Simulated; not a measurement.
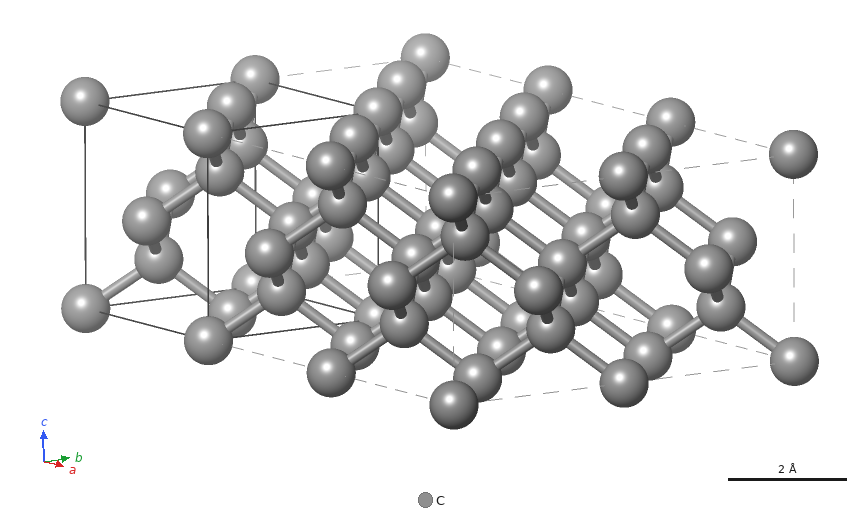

An orthographic ball-and-stick view of the structure, from a general direction. The drawing covers 3×2×1 cells, and the solid lines enclose one drawn cell (a repeat of the simulation cell).

C, a = 3.58 Å, b = 3.58 Å, c = 3.58 Å, α = 90.41°, β = 90.41°, γ = 90.41°.

Level of theory: DFT, r2SCAN, plane waves, PAW. Settings were a kinetic-energy cutoff of 500 eV, k-points about 0.30 Å⁻¹ apart, no spin polarisation.

Predict the gap.

Answer. An insulator at this level, with a gap of 4.35 eV, indirect; the smallest direct gap is 5.73 eV.

What does the calculation give for ε∞?

Answer. ε∞ averages 5.8.

The structure comes from a structure type filled with this element by a generator (whether the element takes this form wasn't checked). The cell was then strained or its atoms displaced on purpose. It was run through an electronic-structure code as a DFT input.

Run time: the run behind this (2 atoms in its input) took 9.9 s of wall time on 2 threads of AMD EPYC 7R13 (Zen 3), with a peak memory of 0.62 GiB. The host was shared, and the program was a development build.
